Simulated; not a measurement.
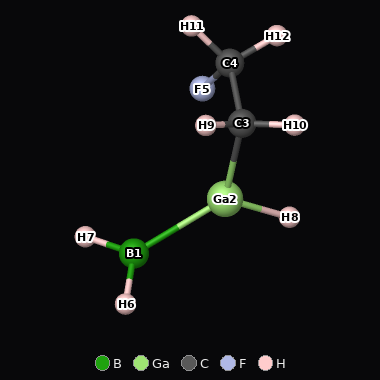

The system is C2H7BFGa, SMILES [BH2][GaH][CH2]CF; the picture shows the reference structure. First axis: dihedral B1–Ga2–C3–C4. Second axis: dihedral H6–B1–Ga2–C3. Nothing is relaxed (all other coordinates rigid). Grid: 8 × 8 points. Energies: eV, counted from the relaxed molecule at the same level. Energies and slopes of some neighbouring points disagree (a jump in structure or state, or too coarse a mesh). The calculation used RKS PBE0-D4/def2-SVP.

Its coordinates:

```xyz
12

B    -2.4966   -0.2399    0.2591
Ga   -0.5195   -0.7462    0.6068
C     0.9533    0.6377    0.5060
C     1.5071    0.2657   -0.8396
F     0.6080   -0.6833   -1.4320
H    -3.2185    0.1730    1.1415
H    -3.0064   -0.3227   -0.8369
H    -0.0462   -2.1579    1.1313
H     0.5642    1.6651    0.5371
H     1.6857    0.5098    1.3153
H     1.5678    1.0913   -1.5639
H     2.4782   -0.2477   -0.7906
```

Range: dihedral B1–Ga2–C3–C4 from −180 to 135°; dihedral H6–B1–Ga2–C3 from −180 to 135°.

> Predict the map.

The lowest grid point is at dihedral B1–Ga2–C3–C4 = −90°, dihedral H6–B1–Ga2–C3 = 90°, 0.033 eV from the relaxed molecule at the same level. The same energy is found at dihedral B1–Ga2–C3–C4 = −90°, dihedral H6–B1–Ga2–C3 = −90°. Some other grid points that lie below all their computed neighbours, which need not make them true minima: dihedral B1–Ga2–C3–C4 = 90°, dihedral H6–B1–Ga2–C3 = −90° (0.029 eV higher); dihedral B1–Ga2–C3–C4 = 90°, dihedral H6–B1–Ga2–C3 = 90° (0.030 eV higher). The highest grid point, dihedral B1–Ga2–C3–C4 = 0°, dihedral H6–B1–Ga2–C3 = 0°, lies 2.12 eV above the lowest.

```
dihedral H6–B1–Ga2–C3 ↓, dihedral B1–Ga2–C3–C4 →  −180  −135   −90   −45     0    45    90   135
                                             135  1.30  0.33  0.11  0.45  1.29  0.48  0.14  0.85
                                              90  1.19  0.23  0.03  0.50  0.57  0.30  0.06  0.74
                                              45  1.36  0.37  0.14  0.90  1.08  0.27  0.19  0.88
                                               0  1.49  0.48  0.23  0.81  2.16  0.45  0.28  1.02
                                             −45  1.30  0.33  0.11  0.44  1.30  0.48  0.14  0.85
                                             −90  1.19  0.23  0.03  0.50  0.57  0.29  0.06  0.74
                                            −135  1.36  0.36  0.14  0.90  1.08  0.27  0.18  0.88
                                            −180  1.49  0.48  0.23  0.81  2.14  0.45  0.28  1.02
```

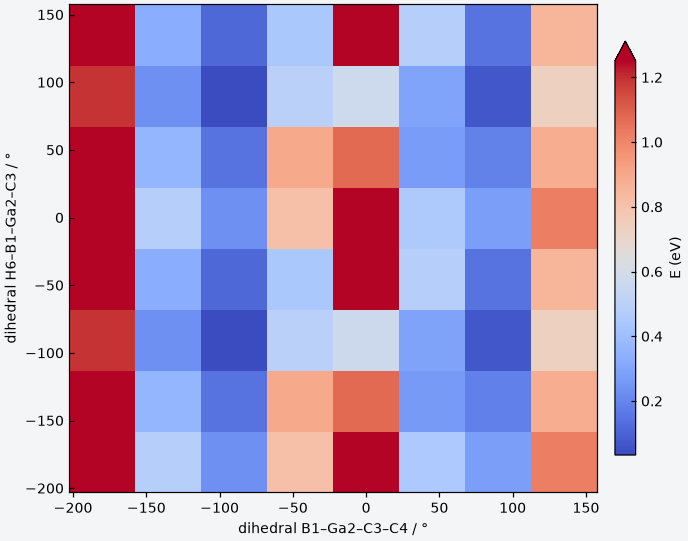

Drawn: one coloured cell a grid point, one colour for all values above the top of the scale.

Time for the 64 points that were run: 15 min on 1 thread of Arm Neoverse V1 (shared host).
